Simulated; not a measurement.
HfH$_{3}$ClO$_{2}$F$_{2}$: molecular dynamics (part 1 of 3)

- system: HfH$_{3}$ClO$_{2}$F$_{2}$
- method: RKS PBE0/def2-SVP

It belongs to a series of runs on one base structure; here: dynamics from the highest image of the converged band.

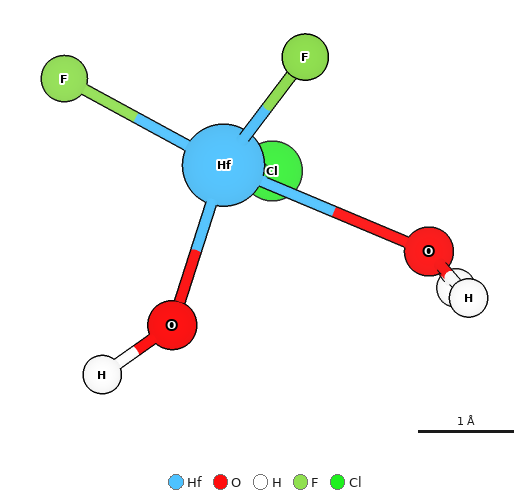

*The input geometry (ball-and-stick view, seen at a tilt). Sticks mark near contacts.*

Bond lengths as drawn: Cl–Hf 2.41 Å, F–Hf 1.91 to 1.92 Å, Hf–O 1.93 to 2.35 Å and H–O 0.96 to 0.97 Å.

## Key numbers

```tsv
quantity	value
outcome	finished
mean temperature over the second half	176 K
trajectory	200 steps, 100 fs
ensemble	nve
temperature in the input	300.0 K
time step	0.5 fs
potential energy (last step)	−23389.9739 eV
mean-field energy (last step)	−23389.9739 eV
largest force (length of the vector) (last step)	1.401 eV/Å
hardware	4 threads of Intel Xeon @ 2.50GHz (Skylake/Cascade Lake), 12 GiB of memory available, shared host
wall time	9.6 min (CPU time 35 min)
peak memory	0.34 GiB
```

So short a trajectory is not equilibrated.

## Input
```yaml
crystal:
  periodic: [false, false, false]
  atoms:
    - { symbol: Hf, position_ang: [0.457728, -0.416134, 0.057857] }
    - { symbol: O, position_ang: [-0.304326, -0.367537, 2.276174] }
    - { symbol: H, position_ang: [-1.213089, -0.197734, 2.551946] }
    - { symbol: F, position_ang: [1.290593, -0.37685, -1.660593] }
    - { symbol: F, position_ang: [0.056815, 1.455513, 0.225167] }
    - { symbol: O, position_ang: [-1.11789, -1.463456, -0.312709] }
    - { symbol: H, position_ang: [-1.608639, -1.941593, -0.982473] }
    - { symbol: Cl, position_ang: [2.204151, -1.570816, 1.259369] }
    - { symbol: H, position_ang: [0.085058, -1.017392, 2.875862] }
basis:
  gaussian: { orbitals: def2-SVP }
hamiltonian:
  xc: pbe0
md:
  timestep: 0.5
  n_steps: 200
  ensemble: nve
  temperature: 300.0
  initial_velocities: maxwell_boltzmann
  seed: 11893
```

Launched with:
```bash
dft run input.yaml --threads 4 --pin off --max-ram 5120MiB --backend cpu --events-out ev --progress --plain --runs-dir out
```

## What the program printed
```
Engine: dft, x86_64-unknown-linux-gnu
Functional definition: PBE0
  parameter a = 0.25
  parameter kappa = 0.804
  parameter beta = 0.06672455060314922
  exchange = (1 - a)*pbe_x(kappa = kappa, mu = beta*pi^2/3) + a*exact_x
  correlation = pbe_c(beta = beta)
1230 factors; integrals over basis functions are off by at most 3.3e-4 eV
mean field evaluation 1: about -23379.5610 eV, gradient 7.9e1 eV
mean field evaluation 2: about -23347.1339 eV, gradient 1.6e2 eV
mean field evaluation 4: about -23389.9915 eV, gradient 7.4e0 eV
mean field evaluation 8: about -23390.1358 eV, gradient 6.5e-1 eV
mean field evaluation 16: about -23390.1365 eV, gradient 1.6e-4 eV
mean field -23390.13654633 eV, -859.5716636737 hartree, gradient 1.4e-5 eV, S^2 0.000000; 0 other end points of the search recorded, 0 dependent functions left out
the calculation of the forces begins
reference -23390.13660632 eV, -859.5716658782 hartree; 33, 33 occupied and 88, 88 virtual orbitals, 1230 factors
md step     0: t =     0.00 fs  T =   300.0 K  F+E_penalty+E_count = -23390.13654633 eV  E_kin = 0.271446 eV  conserved = -23389.86510033 eV  (29 SCF iters)
these checks for a lower state are left out or cut short: starts, cluster_reference, orbital_swaps, neighbouring_geometries, increment
1230 factors; integrals over basis functions are off by at most 3.3e-4 eV
mean field -23390.13194307 eV, -859.5714945069 hartree, gradient 1.8e-5 eV, S^2 0.000000; 0 other end points of the search recorded, 0 dependent functions left out
the calculation of the forces begins
reference -23390.13200302 eV, -859.5714967102 hartree; 33, 33 occupied and 88, 88 virtual orbitals, 1230 factors
md step     1: t =     0.50 fs  T =   295.0 K  F+E_penalty+E_count = -23390.13194307 eV  E_kin = 0.266964 eV  conserved = -23389.86497938 eV  (31 SCF iters)
[... from here on the SCF iterations and repeated set-up lines of each step are left out, up to the last step ...]
md step     2: t =     1.00 fs  T =   282.0 K  F+E_penalty+E_count = -23390.11979194 eV  E_kin = 0.255139 eV  conserved = -23389.86465259 eV  (31 SCF iters)
md step     3: t =     1.50 fs  T =   266.3 K  F+E_penalty+E_count = -23390.10526942 eV  E_kin = 0.240978 eV  conserved = -23389.86429130 eV  (32 SCF iters)
md step     4: t =     2.00 fs  T =   254.3 K  F+E_penalty+E_count = -23390.09413275 eV  E_kin = 0.230084 eV  conserved = -23389.86404864 eV  (31 SCF iters)
md step     5: t =     2.50 fs  T =   250.1 K  F+E_penalty+E_count = -23390.09027458 eV  E_kin = 0.226261 eV  conserved = -23389.86401385 eV  (31 SCF iters)
md step     6: t =     3.00 fs  T =   254.3 K  F+E_penalty+E_count = -23390.09426830 eV  E_kin = 0.230070 eV  conserved = -23389.86419825 eV  (32 SCF iters)
md step     7: t =     3.50 fs  T =   263.8 K  F+E_penalty+E_count = -23390.10318242 eV  E_kin = 0.238648 eV  conserved = -23389.86453395 eV  (31 SCF iters)
md step     8: t =     4.00 fs  T =   272.8 K  F+E_penalty+E_count = -23390.11169246 eV  E_kin = 0.246810 eV  conserved = -23389.86488222 eV  (31 SCF iters)
md step     9: t =     4.50 fs  T =   275.5 K  F+E_penalty+E_count = -23390.11431069 eV  E_kin = 0.249243 eV  conserved = -23389.86506795 eV  (31 SCF iters)
md step    10: t =     5.00 fs  T =   268.7 K  F+E_penalty+E_count = -23390.10812078 eV  E_kin = 0.243162 eV  conserved = -23389.86495853 eV  (31 SCF iters)
md step    11: t =     5.50 fs  T =   254.4 K  F+E_penalty+E_count = -23390.09475633 eV  E_kin = 0.230187 eV  conserved = -23389.86456914 eV  (31 SCF iters)
md step    12: t =     6.00 fs  T =   238.7 K  F+E_penalty+E_count = -23390.08006889 eV  E_kin = 0.215959 eV  conserved = -23389.86411005 eV  (31 SCF iters)
md step    13: t =     6.50 fs  T =   228.8 K  F+E_penalty+E_count = -23390.07090754 eV  E_kin = 0.207029 eV  conserved = -23389.86387854 eV  (31 SCF iters)
md step    14: t =     7.00 fs  T =   228.4 K  F+E_penalty+E_count = -23390.07069873 eV  E_kin = 0.206664 eV  conserved = -23389.86403439 eV  (31 SCF iters)
md step    15: t =     7.50 fs  T =   235.0 K  F+E_penalty+E_count = -23390.07710145 eV  E_kin = 0.212638 eV  conserved = -23389.86446333 eV  (32 SCF iters)
md step    16: t =     8.00 fs  T =   241.8 K  F+E_penalty+E_count = -23390.08368291 eV  E_kin = 0.218806 eV  conserved = -23389.86487650 eV  (32 SCF iters)
md step    17: t =     8.50 fs  T =   242.2 K  F+E_penalty+E_count = -23390.08420026 eV  E_kin = 0.219163 eV  conserved = -23389.86503690 eV  (32 SCF iters)
md step    18: t =     9.00 fs  T =   233.5 K  F+E_penalty+E_count = -23390.07620624 eV  E_kin = 0.211310 eV  conserved = -23389.86489591 eV  (30 SCF iters)
md step    19: t =     9.50 fs  T =   218.1 K  F+E_penalty+E_count = -23390.06189018 eV  E_kin = 0.197323 eV  conserved = -23389.86456707 eV  (32 SCF iters)
md step    20: t =    10.00 fs  T =   201.4 K  F+E_penalty+E_count = -23390.04641198 eV  E_kin = 0.182189 eV  conserved = -23389.86422249 eV  (32 SCF iters)
md step    21: t =    10.50 fs  T =   189.2 K  F+E_penalty+E_count = -23390.03523254 eV  E_kin = 0.171225 eV  conserved = -23389.86400722 eV  (31 SCF iters)
md step    22: t =    11.00 fs  T =   185.4 K  F+E_penalty+E_count = -23390.03179060 eV  E_kin = 0.167791 eV  conserved = -23389.86399977 eV  (32 SCF iters)
md step    23: t =    11.50 fs  T =   190.1 K  F+E_penalty+E_count = -23390.03621761 eV  E_kin = 0.172015 eV  conserved = -23389.86420219 eV  (32 SCF iters)
md step    24: t =    12.00 fs  T =   199.8 K  F+E_penalty+E_count = -23390.04530278 eV  E_kin = 0.180762 eV  conserved = -23389.86454038 eV  (33 SCF iters)
md step    25: t =    12.50 fs  T =   208.7 K  F+E_penalty+E_count = -23390.05370545 eV  E_kin = 0.188832 eV  conserved = -23389.86487383 eV  (32 SCF iters)
md step    26: t =    13.00 fs  T =   211.3 K  F+E_penalty+E_count = -23390.05620851 eV  E_kin = 0.191175 eV  conserved = -23389.86503313 eV  (32 SCF iters)
md step    27: t =    13.50 fs  T =   205.0 K  F+E_penalty+E_count = -23390.05035607 eV  E_kin = 0.185456 eV  conserved = -23389.86490057 eV  (32 SCF iters)
md step    28: t =    14.00 fs  T =   192.0 K  F+E_penalty+E_count = -23390.03819304 eV  E_kin = 0.173682 eV  conserved = -23389.86451063 eV  (32 SCF iters)
md step    29: t =    14.50 fs  T =   178.6 K  F+E_penalty+E_count = -23390.02564178 eV  E_kin = 0.161561 eV  conserved = -23389.86408086 eV  (32 SCF iters)
md step    30: t =    15.00 fs  T =   171.6 K  F+E_penalty+E_count = -23390.01917231 eV  E_kin = 0.155281 eV  conserved = -23389.86389152 eV  (31 SCF iters)
md step    31: t =    15.50 fs  T =   174.1 K  F+E_penalty+E_count = -23390.02162918 eV  E_kin = 0.157559 eV  conserved = -23389.86407014 eV  (31 SCF iters)
md step    32: t =    16.00 fs  T =   183.3 K  F+E_penalty+E_count = -23390.03034203 eV  E_kin = 0.165857 eV  conserved = -23389.86448527 eV  (31 SCF iters)
md step    33: t =    16.50 fs  T =   192.5 K  F+E_penalty+E_count = -23390.03905189 eV  E_kin = 0.174191 eV  conserved = -23389.86486057 eV  (31 SCF iters)
md step    34: t =    17.00 fs  T =   195.7 K  F+E_penalty+E_count = -23390.04202237 eV  E_kin = 0.177035 eV  conserved = -23389.86498720 eV  (31 SCF iters)
md step    35: t =    17.50 fs  T =   190.5 K  F+E_penalty+E_count = -23390.03724569 eV  E_kin = 0.172409 eV  conserved = -23389.86483655 eV  (32 SCF iters)
md step    36: t =    18.00 fs  T =   179.6 K  F+E_penalty+E_count = -23390.02699093 eV  E_kin = 0.162467 eV  conserved = -23389.86452420 eV  (32 SCF iters)
md step    37: t =    18.50 fs  T =   167.9 K  F+E_penalty+E_count = -23390.01610341 eV  E_kin = 0.151891 eV  conserved = -23389.86421192 eV  (31 SCF iters)
md step    38: t =    19.00 fs  T =   160.8 K  F+E_penalty+E_count = -23390.00949235 eV  E_kin = 0.145461 eV  conserved = -23389.86403107 eV  (31 SCF iters)
md step    39: t =    19.50 fs  T =   161.3 K  F+E_penalty+E_count = -23390.01002609 eV  E_kin = 0.145977 eV  conserved = -23389.86404868 eV  (32 SCF iters)
md step    40: t =    20.00 fs  T =   169.3 K  F+E_penalty+E_count = -23390.01743671 eV  E_kin = 0.153178 eV  conserved = -23389.86425904 eV  (32 SCF iters)
md step    41: t =    20.50 fs  T =   181.1 K  F+E_penalty+E_count = -23390.02841268 eV  E_kin = 0.163828 eV  conserved = -23389.86458447 eV  (33 SCF iters)
md step    42: t =    21.00 fs  T =   191.2 K  F+E_penalty+E_count = -23390.03786287 eV  E_kin = 0.172975 eV  conserved = -23389.86488788 eV  (32 SCF iters)
md step    43: t =    21.50 fs  T =   194.6 K  F+E_penalty+E_count = -23390.04110879 eV  E_kin = 0.176097 eV  conserved = -23389.86501224 eV  (33 SCF iters)
md step    44: t =    22.00 fs  T =   189.5 K  F+E_penalty+E_count = -23390.03630795 eV  E_kin = 0.171446 eV  conserved = -23389.86486214 eV  (31 SCF iters)
md step    45: t =    22.50 fs  T =   178.3 K  F+E_penalty+E_count = -23390.02584359 eV  E_kin = 0.161352 eV  conserved = -23389.86449117 eV  (31 SCF iters)
md step    46: t =    23.00 fs  T =   167.2 K  F+E_penalty+E_count = -23390.01541185 eV  E_kin = 0.151299 eV  conserved = -23389.86411282 eV  (31 SCF iters)
md step    47: t =    23.50 fs  T =   162.2 K  F+E_penalty+E_count = -23390.01075359 eV  E_kin = 0.146780 eV  conserved = -23389.86397349 eV  (31 SCF iters)
md step    48: t =    24.00 fs  T =   165.6 K  F+E_penalty+E_count = -23390.01397054 eV  E_kin = 0.149807 eV  conserved = -23389.86416332 eV  (31 SCF iters)
md step    49: t =    24.50 fs  T =   174.2 K  F+E_penalty+E_count = -23390.02218399 eV  E_kin = 0.157641 eV  conserved = -23389.86454318 eV  (31 SCF iters)
md step    50: t =    25.00 fs  T =   182.1 K  F+E_penalty+E_count = -23390.02958891 eV  E_kin = 0.164726 eV  conserved = -23389.86486311 eV  (31 SCF iters)
md step    51: t =    25.50 fs  T =   183.7 K  F+E_penalty+E_count = -23390.03120279 eV  E_kin = 0.166254 eV  conserved = -23389.86494856 eV  (31 SCF iters)
md step    52: t =    26.00 fs  T =   177.7 K  F+E_penalty+E_count = -23390.02557783 eV  E_kin = 0.160789 eV  conserved = -23389.86478840 eV  (31 SCF iters)
md step    53: t =    26.50 fs  T =   166.4 K  F+E_penalty+E_count = -23390.01507822 eV  E_kin = 0.150582 eV  conserved = -23389.86449575 eV  (31 SCF iters)
md step    54: t =    27.00 fs  T =   154.7 K  F+E_penalty+E_count = -23390.00421105 eV  E_kin = 0.139994 eV  conserved = -23389.86421750 eV  (31 SCF iters)
md step    55: t =    27.50 fs  T =   147.3 K  F+E_penalty+E_count = -23389.99734176 eV  E_kin = 0.133274 eV  conserved = -23389.86406730 eV  (31 SCF iters)
md step    56: t =    28.00 fs  T =   146.7 K  F+E_penalty+E_count = -23389.99686744 eV  E_kin = 0.132770 eV  conserved = -23389.86409792 eV  (32 SCF iters)
md step    57: t =    28.50 fs  T =   152.6 K  F+E_penalty+E_count = -23390.00234782 eV  E_kin = 0.138052 eV  conserved = -23389.86429595 eV  (30 SCF iters)
md step    58: t =    29.00 fs  T =   161.5 K  F+E_penalty+E_count = -23390.01071855 eV  E_kin = 0.146134 eV  conserved = -23389.86458422 eV  (32 SCF iters)
md step    59: t =    29.50 fs  T =   168.8 K  F+E_penalty+E_count = -23390.01753919 eV  E_kin = 0.152703 eV  conserved = -23389.86483602 eV  (32 SCF iters)
md step    60: t =    30.00 fs  T =   170.3 K  F+E_penalty+E_count = -23390.01900082 eV  E_kin = 0.154084 eV  conserved = -23389.86491651 eV  (32 SCF iters)
md step    61: t =    30.50 fs  T =   164.9 K  F+E_penalty+E_count = -23390.01398290 eV  E_kin = 0.149224 eV  conserved = -23389.86475938 eV  (31 SCF iters)
md step    62: t =    31.00 fs  T =   155.3 K  F+E_penalty+E_count = -23390.00499774 eV  E_kin = 0.140563 eV  conserved = -23389.86443437 eV  (32 SCF iters)
md step    63: t =    31.50 fs  T =   146.9 K  F+E_penalty+E_count = -23389.99705010 eV  E_kin = 0.132914 eV  conserved = -23389.86413565 eV  (32 SCF iters)
md step    64: t =    32.00 fs  T =   144.4 K  F+E_penalty+E_count = -23389.99467486 eV  E_kin = 0.130616 eV  conserved = -23389.86405840 eV  (32 SCF iters)
md step    65: t =    32.50 fs  T =   148.9 K  F+E_penalty+E_count = -23389.99901999 eV  E_kin = 0.134770 eV  conserved = -23389.86424979 eV  (31 SCF iters)
md step    66: t =    33.00 fs  T =   157.6 K  F+E_penalty+E_count = -23390.00714538 eV  E_kin = 0.142570 eV  conserved = -23389.86457490 eV  (31 SCF iters)
md step    67: t =    33.50 fs  T =   164.9 K  F+E_penalty+E_count = -23390.01403683 eV  E_kin = 0.149210 eV  conserved = -23389.86482716 eV  (31 SCF iters)
md step    68: t =    34.00 fs  T =   166.7 K  F+E_penalty+E_count = -23390.01572751 eV  E_kin = 0.150853 eV  conserved = -23389.86487478 eV  (32 SCF iters)
md step    69: t =    34.50 fs  T =   162.1 K  F+E_penalty+E_count = -23390.01136583 eV  E_kin = 0.146645 eV  conserved = -23389.86472087 eV  (32 SCF iters)
md step    70: t =    35.00 fs  T =   153.4 K  F+E_penalty+E_count = -23390.00325555 eV  E_kin = 0.138790 eV  conserved = -23389.86446547 eV  (32 SCF iters)
md step    71: t =    35.50 fs  T =   144.9 K  F+E_penalty+E_count = -23389.99536146 eV  E_kin = 0.131129 eV  conserved = -23389.86423214 eV  (32 SCF iters)
md step    72: t =    36.00 fs  T =   140.7 K  F+E_penalty+E_count = -23389.99137897 eV  E_kin = 0.127265 eV  conserved = -23389.86411397 eV  (32 SCF iters)
md step    73: t =    36.50 fs  T =   142.7 K  F+E_penalty+E_count = -23389.99323195 eV  E_kin = 0.129080 eV  conserved = -23389.86415160 eV  (32 SCF iters)
md step    74: t =    37.00 fs  T =   150.4 K  F+E_penalty+E_count = -23390.00039879 eV  E_kin = 0.136070 eV  conserved = -23389.86432842 eV  (32 SCF iters)
md step    75: t =    37.50 fs  T =   160.9 K  F+E_penalty+E_count = -23390.01017621 eV  E_kin = 0.145604 eV  conserved = -23389.86457222 eV  (32 SCF iters)
md step    76: t =    38.00 fs  T =   170.3 K  F+E_penalty+E_count = -23390.01883673 eV  E_kin = 0.154066 eV  conserved = -23389.86477057 eV  (30 SCF iters)
md step    77: t =    38.50 fs  T =   175.3 K  F+E_penalty+E_count = -23390.02339065 eV  E_kin = 0.158576 eV  conserved = -23389.86481421 eV  (32 SCF iters)
md step    78: t =    39.00 fs  T =   175.3 K  F+E_penalty+E_count = -23390.02324187 eV  E_kin = 0.158577 eV  conserved = -23389.86466457 eV  (32 SCF iters)
md step    79: t =    39.50 fs  T =   172.8 K  F+E_penalty+E_count = -23390.02071674 eV  E_kin = 0.156316 eV  conserved = -23389.86440112 eV  (31 SCF iters)
md step    80: t =    40.00 fs  T =   172.0 K  F+E_penalty+E_count = -23390.01980810 eV  E_kin = 0.155618 eV  conserved = -23389.86418999 eV  (31 SCF iters)
md step    81: t =    40.50 fs  T =   176.3 K  F+E_penalty+E_count = -23390.02366575 eV  E_kin = 0.159495 eV  conserved = -23389.86417123 eV  (31 SCF iters)
md step    82: t =    41.00 fs  T =   185.8 K  F+E_penalty+E_count = -23390.03250796 eV  E_kin = 0.168152 eV  conserved = -23389.86435559 eV  (31 SCF iters)
md step    83: t =    41.50 fs  T =   197.7 K  F+E_penalty+E_count = -23390.04346225 eV  E_kin = 0.178839 eV  conserved = -23389.86462311 eV  (31 SCF iters)
md step    84: t =    42.00 fs  T =   207.3 K  F+E_penalty+E_count = -23390.05236948 eV  E_kin = 0.187553 eV  conserved = -23389.86481617 eV  (32 SCF iters)
md step    85: t =    42.50 fs  T =   211.5 K  F+E_penalty+E_count = -23390.05619073 eV  E_kin = 0.191350 eV  conserved = -23389.86484049 eV  (32 SCF iters)
md step    86: t =    43.00 fs  T =   209.7 K  F+E_penalty+E_count = -23390.05448445 eV  E_kin = 0.189779 eV  conserved = -23389.86470577 eV  (32 SCF iters)
md step    87: t =    43.50 fs  T =   204.2 K  F+E_penalty+E_count = -23390.04930582 eV  E_kin = 0.184809 eV  conserved = -23389.86449671 eV  (32 SCF iters)
md step    88: t =    44.00 fs  T =   198.5 K  F+E_penalty+E_count = -23390.04392362 eV  E_kin = 0.179608 eV  conserved = -23389.86431540 eV  (31 SCF iters)
md step    89: t =    44.50 fs  T =   195.6 K  F+E_penalty+E_count = -23390.04122087 eV  E_kin = 0.176985 eV  conserved = -23389.86423584 eV  (32 SCF iters)
md step    90: t =    45.00 fs  T =   197.0 K  F+E_penalty+E_count = -23390.04249971 eV  E_kin = 0.178215 eV  conserved = -23389.86428470 eV  (32 SCF iters)
md step    91: t =    45.50 fs  T =   201.8 K  F+E_penalty+E_count = -23390.04703758 eV  E_kin = 0.182600 eV  conserved = -23389.86443759 eV  (32 SCF iters)
md step    92: t =    46.00 fs  T =   207.6 K  F+E_penalty+E_count = -23390.05247126 eV  E_kin = 0.187847 eV  conserved = -23389.86462468 eV  (32 SCF iters)
md step    93: t =    46.50 fs  T =   211.3 K  F+E_penalty+E_count = -23390.05590536 eV  E_kin = 0.191154 eV  conserved = -23389.86475105 eV  (31 SCF iters)
md step    94: t =    47.00 fs  T =   210.7 K  F+E_penalty+E_count = -23390.05538526 eV  E_kin = 0.190643 eV  conserved = -23389.86474197 eV  (31 SCF iters)
md step    95: t =    47.50 fs  T =   206.0 K  F+E_penalty+E_count = -23390.05102117 eV  E_kin = 0.186424 eV  conserved = -23389.86459744 eV  (30 SCF iters)
md step    96: t =    48.00 fs  T =   199.5 K  F+E_penalty+E_count = -23390.04495799 eV  E_kin = 0.180548 eV  conserved = -23389.86440961 eV  (31 SCF iters)
md step    97: t =    48.50 fs  T =   194.2 K  F+E_penalty+E_count = -23390.03998578 eV  E_kin = 0.175682 eV  conserved = -23389.86430372 eV  (31 SCF iters)
md step    98: t =    49.00 fs  T =   191.6 K  F+E_penalty+E_count = -23390.03768206 eV  E_kin = 0.173340 eV  conserved = -23389.86434210 eV  (31 SCF iters)
md step    99: t =    49.50 fs  T =   191.2 K  F+E_penalty+E_count = -23390.03747817 eV  E_kin = 0.172995 eV  conserved = -23389.86448364 eV  (32 SCF iters)
md step   100: t =    50.00 fs  T =   190.8 K  F+E_penalty+E_count = -23390.03725169 eV  E_kin = 0.172622 eV  conserved = -23389.86462945 eV  (32 SCF iters)
md step   101: t =    50.50 fs  T =   188.0 K  F+E_penalty+E_count = -23390.03480622 eV  E_kin = 0.170111 eV  conserved = -23389.86469526 eV  (32 SCF iters)
md step   102: t =    51.00 fs  T =   181.8 K  F+E_penalty+E_count = -23390.02916370 eV  E_kin = 0.164511 eV  conserved = -23389.86465282 eV  (32 SCF iters)
md step   103: t =    51.50 fs  T =   172.9 K  F+E_penalty+E_count = -23390.02101723 eV  E_kin = 0.156487 eV  conserved = -23389.86453071 eV  (32 SCF iters)
md step   104: t =    52.00 fs  T =   163.5 K  F+E_penalty+E_count = -23390.01229501 eV  E_kin = 0.147904 eV  conserved = -23389.86439142 eV  (33 SCF iters)
```
